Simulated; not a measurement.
## Mc: atomic calculation

System: atomic moscovium (Mc) in the configuration [Rn] 5f14 6d10 7s2 7p2.75 7d0.25 (7p1/2: 2, 7p3/2: 0.75, 7d3/2: 0.25).
Method: Dirac Kohn-Sham, PBEsol, spin-unpolarised, spherical densities, point nucleus (the in-house radial solver).

**The input**
```
Z 115
configuration [Rn] 5f14 6d10 7s2 7p2.75 7d0.25
relativity Dirac
functional pbe_sol,pbe_sol
spin unpolarised
j_filling energy
nucleus point
c 137.035999084
```

Energies in input and log are in hartree, lengths in bohr.

Hardware: 1 CPU thread, shared host.

Launched within a batch (the task file carries these settings):
```bash
python <driver script> task.json out
```

**The program's output**
```
1s1/2   1   2.0000       -7648.78561495
2s1/2   1   2.0000       -1576.66008926
2p1/2   1   2.0000       -1526.69007490
2p3/2   1   4.0000       -1058.04041528
3s1/2   1   2.0000        -424.77040352
3p1/2   1   2.0000        -403.06499839
3p3/2   1   4.0000        -289.05962764
3d3/2   1   4.0000        -259.75851227
3d5/2   1   6.0000        -241.19084989
4s1/2   1   2.0000        -123.06665662
4p1/2   1   2.0000        -112.90575513
4p3/2   1   4.0000         -80.12300088
4d3/2   1   4.0000         -65.78618847
4d5/2   1   6.0000         -60.71621916
4f5/2   1   6.0000         -41.93624549
4f7/2   1   8.0000         -40.43128334
5s1/2   1   2.0000         -32.93027502
5p1/2   1   2.0000         -28.43990227
5p3/2   1   4.0000         -18.85549459
5d3/2   1   4.0000         -12.74878867
5d5/2   1   6.0000         -11.43526056
5f5/2   1   6.0000          -4.16771457
5f7/2   1   8.0000          -3.87642822
6s1/2   1   2.0000          -6.48649072
6p1/2   1   2.0000          -4.83318564
6p3/2   1   4.0000          -2.69668922
6d3/2   1   4.0000          -0.86984499
6d5/2   1   6.0000          -0.69033842
7s1/2   1   2.0000          -0.67461202
7p1/2   1   2.0000          -0.31597536
7p3/2   1   0.7500          -0.12891768
7d3/2   1   0.2500          -0.00999950
7d5/2   1   0.0000          -0.00996565
Etot -51211.35413878547
Ekin 78298.55754802603
Encl -146771.64175143174
Eh 17997.905164478398
Exc -736.1750998581541
err 2.177659508524949e-08
it 37
```

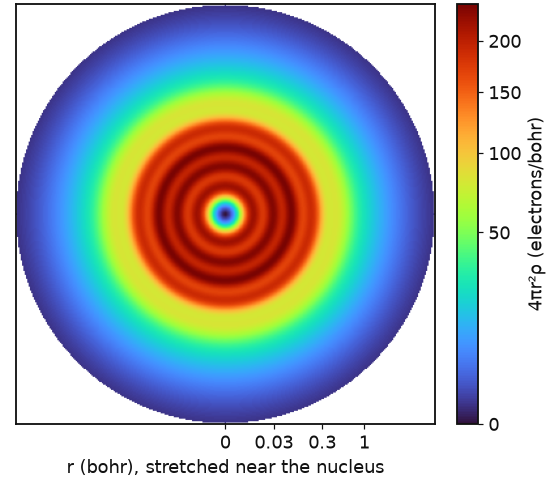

**Figure 1.** The radial density 4πr²ρ as a disc about the nucleus, with the radius drawn as r to the power 0.3. There are 6 maxima, at r = 0.00497, 0.0291, 0.0851, 0.202, 0.464 and 22.1 bohr, parted by minima at 0.0128, 0.0514, 0.147, 0.395 and 10.3 bohr, inside which lie 2.3, 10.5, 30.2, 63.8 and 114.8 electrons. The outermost maximum is faint. The configuration has 7 principal shells, so not every shell has a maximum of its own.

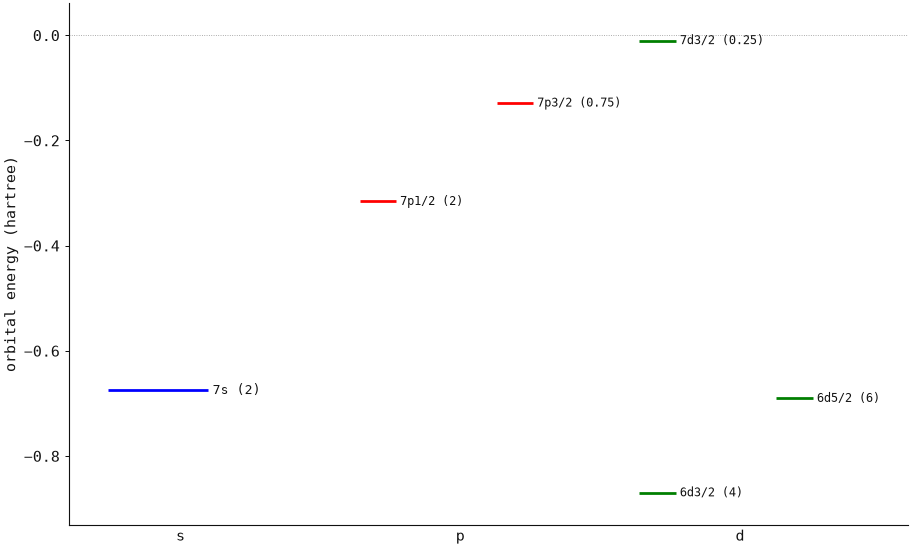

**Figure 2.** The outer levels are drawn by angular momentum (occupations in brackets, the lower j at the left of each column). The highest occupied level is 7d3/2 at −0.0100 hartree. The highest 4 occupied levels, from the top down, are 7d3/2 (−0.0100 hartree), 7p3/2 (−0.129 hartree), 7p1/2 (−0.316 hartree), 7s (−0.675 hartree). Spin-orbit splittings: 7p 0.187 hartree, 6d 0.180 hartree.

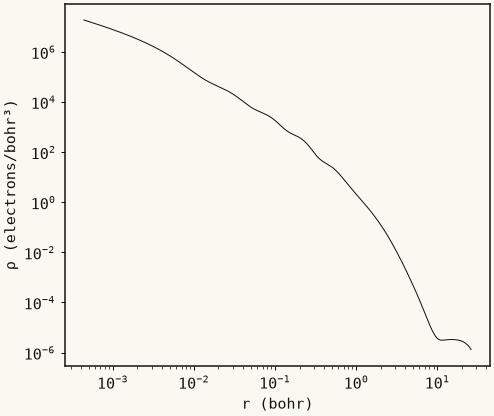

**Figure 3.** The electron density ρ(r) on a logarithmic scale. The density falls from 1.9×10⁷ electrons/bohr³ at the inner end (r = 0.00044 bohr) to 0.001 at r = 4.53 bohr, a common measure of the size of an atom or ion. The highest occupied orbital, 7d3/2 (⟨r⟩ = 21.8 bohr, −0.272 eV), is also the most diffuse and sets the fall-off far out: over the last part drawn ln ρ falls by 0.14 per bohr, against 2√(−2ε) = 0.28 for the pure exponential. The steps in the slope mark the shells; the radial density has its minima at 0.013, 0.051, 0.15, 0.40 and 10 bohr.

**Results in brief**

| quantity | value |
| --- | --- |
| outcome | converged |
| total energy | −51211.3541 hartree |
| kinetic energy | 78298.5575 hartree |
| electron–nucleus energy | −146771.6418 hartree |
| Hartree energy | 17997.9052 hartree |
| exchange–correlation energy | −736.175100 hartree |
| radius at density 0.001 e/bohr³ | 4.53 bohr |
| SCF iterations | 37 |
| wall time | 0.58 s |
